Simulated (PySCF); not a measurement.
# C2H9AlFSi− (SMILES F[CH2][AlH2-][CH2][SiH3]) at 6 levels

We compute a comparison of 6 runs (HF/STO-3G, HF/3-21G, HF/def2-SVP, B3LYP/6-31G*, M06-2X/def2-SVP, M06-2X/def2-SVPD) of C2H9AlFSi−. 

The results are computed with PySCF 2.14.0.

## Step 1: The structure to begin with

The species is C2H9AlFSi− (14 atoms), meant as a singlet with charge -1. As SMILES, `F[CH2][AlH2-][CH2][SiH3]`. Geometry: a GFN2-xTB relaxation, a rough one for these elements and not checked as a minimum. This is one conformer, not always the lowest.

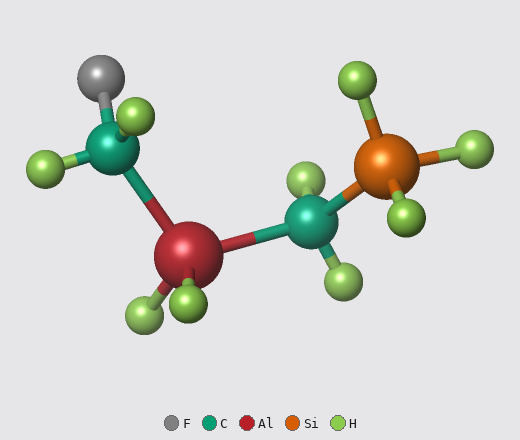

Viewed from a chosen angle; fluorine grey, carbon teal, aluminium red, silicon orange, hydrogen green.

## Step 2: Energy and gradient at HF/STO-3G (run 1)

Contents of job.py:

```python
import pyscf.grad
from pyscf import gto

system = gto.M(
    atom='''
F     -2.288850     0.453100     1.821630
C     -0.984450     0.998040     1.734570
Al     0.679540    -0.109090     1.196370
C      0.391590    -1.117490    -0.565350
Si     0.175280    -0.167340    -2.163160
H     -0.822280     1.451670     2.731380
H     -1.101690     1.862190     1.052500
H      1.785820     1.050570     1.064770
H      1.069960    -1.154030     2.344950
H      1.248380    -1.798390    -0.693110
H     -0.480980    -1.779010    -0.450130
H     -1.027250     0.679510    -2.207890
H      0.027930    -1.052980    -3.354170
H      1.327010     0.683260    -2.512360
''',
    max_memory=1860,
    verbose=4,
    basis='sto-3g',
    charge=-1,
)

mf = system.RHF()
mf.conv_tol = 1e-10
mf.kernel()
if not mf.converged:
    mf = mf.newton().run(mf.mo_coeff, mf.mo_occ)

etot = mf.e_tot
print(f'total energy: {etot:.8f} hartree')
grad = mf.Gradients().kernel()
mf.analyze()
```

Run with:

```
$ OMP_NUM_THREADS=1 python job.py
```

The program printed:

```text
PySCF version 2.14.0

[... 84 lines left out ...]
One-electron Energy =                -1517.249706101115635
[... 10 lines left out ...]
MO #6   energy= -5.78677158274744  occ= 2
[... 8 lines left out ...]
MO #15  energy= -0.66900755645892  occ= 2
[... 8 lines left out ...]
MO #24  energy= -0.231060799065838 occ= 2
[... 8 lines left out ...]
MO #33  energy= 0.740618117672174  occ= 0
[... 8 lines left out ...]
MO #42  energy= 0.97838874898236   occ= 0
[... 60 lines left out ...]
WARN: System has nonzero charge -1; the dipole moment is origin-dependent.
Location of origin: [0. 0. 0.]

Dipole moment(X, Y, Z, Debye): -0.53077, -0.18758, -3.93887
```

Wall time 4.2 s (1 thread of Intel Xeon at 2.70GHz, shared host); peak memory 0.12 GiB.

## Step 3: Energy and forces at HF/3-21G (run 2)

Contents of geometry.xyz:

```xyz
14

F     -2.288850     0.453100     1.821630
C     -0.984450     0.998040     1.734570
Al     0.679540    -0.109090     1.196370
C      0.391590    -1.117490    -0.565350
Si     0.175280    -0.167340    -2.163160
H     -0.822280     1.451670     2.731380
H     -1.101690     1.862190     1.052500
H      1.785820     1.050570     1.064770
H      1.069960    -1.154030     2.344950
H      1.248380    -1.798390    -0.693110
H     -0.480980    -1.779010    -0.450130
H     -1.027250     0.679510    -2.207890
H      0.027930    -1.052980    -3.354170
H      1.327010     0.683260    -2.512360
```

Contents of input.py:

```python
from pyscf import gto

mol = gto.Mole()
mol.atom = 'geometry.xyz'
mol.max_memory = 1860
mol.spin = 0
mol.basis = '3-21g'
mol.verbose = 4
mol.charge = -1
mol.build()

hf = mol.RHF()
hf.conv_tol = 1e-10
hf.kernel()
if not hf.converged:
    hf = hf.newton().run(hf.mo_coeff, hf.mo_occ)

etot = hf.e_tot
print('Final energy', etot)
grad = hf.nuc_grad_method().kernel()
hf.analyze()
```

Run with:

```
$ OMP_NUM_THREADS=1 python input.py
```

The program printed:

```text
PySCF version 2.14.0

[... 92 lines left out ...]
MO #1   energy= -68.1461904872853  occ= 2
[... 13 lines left out ...]
MO #15  energy= -0.758957701841929 occ= 2
[... 13 lines left out ...]
MO #29  energy= -0.197363571578664 occ= 2
[... 13 lines left out ...]
MO #43  energy= 0.580924574443355  occ= 0
[... 13 lines left out ...]
MO #57  energy= 1.45836007785343   occ= 0
[... 13 lines left out ...]
MO #71  energy= 4.15816471723295   occ= 0
[... 89 lines left out ...]
WARN: System has nonzero charge -1; the dipole moment is origin-dependent.
Location of origin: [0. 0. 0.]

Dipole moment(X, Y, Z, Debye): -0.23985,  0.10807, -3.74949
```

Run time: 6.6 s. Hardware: 1 thread of Intel Xeon at 2.70GHz, shared host; peak memory 0.14 GiB.

Runs 3 to 5 aren't shown in full; the table further down has their settings and results.

## Step 4: Energy and forces at M06-2X/def2-SVPD (run 6)

Contents of input.xyz:

```xyz
14
C2H9AlFSi
F     -2.288850     0.453100     1.821630
C     -0.984450     0.998040     1.734570
Al     0.679540    -0.109090     1.196370
C      0.391590    -1.117490    -0.565350
Si     0.175280    -0.167340    -2.163160
H     -0.822280     1.451670     2.731380
H     -1.101690     1.862190     1.052500
H      1.785820     1.050570     1.064770
H      1.069960    -1.154030     2.344950
H      1.248380    -1.798390    -0.693110
H     -0.480980    -1.779010    -0.450130
H     -1.027250     0.679510    -2.207890
H      0.027930    -1.052980    -3.354170
H      1.327010     0.683260    -2.512360
```

Contents of input.py:

```python
import pyscf.grad
from pyscf import gto, dft

mol = gto.M(
    atom='input.xyz',
    verbose=4,
    max_memory=1860,
    charge=-1,
    basis='def2-svpd',
)

mf = dft.RKS(mol)
mf.xc = 'm06-2x'
mf.grids.level = 5
mf.conv_tol = 1e-10
mf.kernel()
if not mf.converged:
    mf = mf.newton().run(mf.mo_coeff, mf.mo_occ)

energy = mf.e_tot
print(f'total energy: {energy:.8f} hartree')
grad = mf.Gradients().kernel()
mf.analyze()
```

Run with:

```
$ OMP_NUM_THREADS=1 python input.py
```

The program printed:

```text
PySCF version 2.14.0

[... 125 lines left out ...]
MO #18  energy= -0.387409357218827 occ= 2
[... 32 lines left out ...]
MO #51  energy= 0.339242953238541  occ= 0
[... 32 lines left out ...]
MO #84  energy= 0.592486432350416  occ= 0
[... 32 lines left out ...]
MO #117 energy= 1.03456448646047   occ= 0
[... 32 lines left out ...]
MO #150 energy= 2.02305276540008   occ= 0
[... 32 lines left out ...]
MO #183 energy= 4.10081369559577   occ= 0
[... 201 lines left out ...]
WARN: System has nonzero charge -1; the dipole moment is origin-dependent.
Location of origin: [0. 0. 0.]

Dipole moment(X, Y, Z, Debye): -0.45832, -0.00542, -3.49215
```

Wall time 3.7 min (1 thread of Intel Xeon at 2.70GHz, shared host); peak memory 2.6 GiB.

## Step 5: Overview of the runs

```tsv
run	level	integration grid	energy (Eh)	HOMO energy (eV)	LUMO energy (eV)	HOMO–LUMO gap (eV)	wall time
1	HF/STO-3G	–	-702.605702	-2.03	18.21	20.24	4.2 s
2	HF/3-21G	–	-707.422296	-5.37	8.39	13.76	6.6 s
3	HF/def2-SVP	–	-710.967660	-5.69	8.00	13.70	21 s
4	B3LYP/6-31G* (spherical functions)	5	-713.416453	-1.73	4.81	6.54	75 s
5	M06-2X/def2-SVP	5	-712.992999	-3.49	5.68	9.18	1.9 min
6	M06-2X/def2-SVPD	5	-713.016932	-3.81	3.84	7.64	3.7 min
```

## Step 6: What came out

| quantity | value |
| --- | --- |
| run 6: total energy | -713.01693 Eh |
| run 6: HOMO energy | -3.81 eV |
| run 6: LUMO energy | 3.84 eV |
| run 6: HOMO–LUMO gap (to an unbound level, set by the basis) | 7.64 eV |
| run 6: largest force on an atom | 0.891 eV/Å |

What this shows: The HOMO–LUMO gap runs from 6.54 eV (B3LYP/6-31G*) to 20.24 eV (HF/STO-3G). The two ends differ in method and basis. The empty levels of an anion lie above zero and hang on the basis. Totals of different functionals can't be ranked against each other. In run 1 the basis is minimal, so the values are rough. All runs together took 7.4 min, the longest 3.7 min.
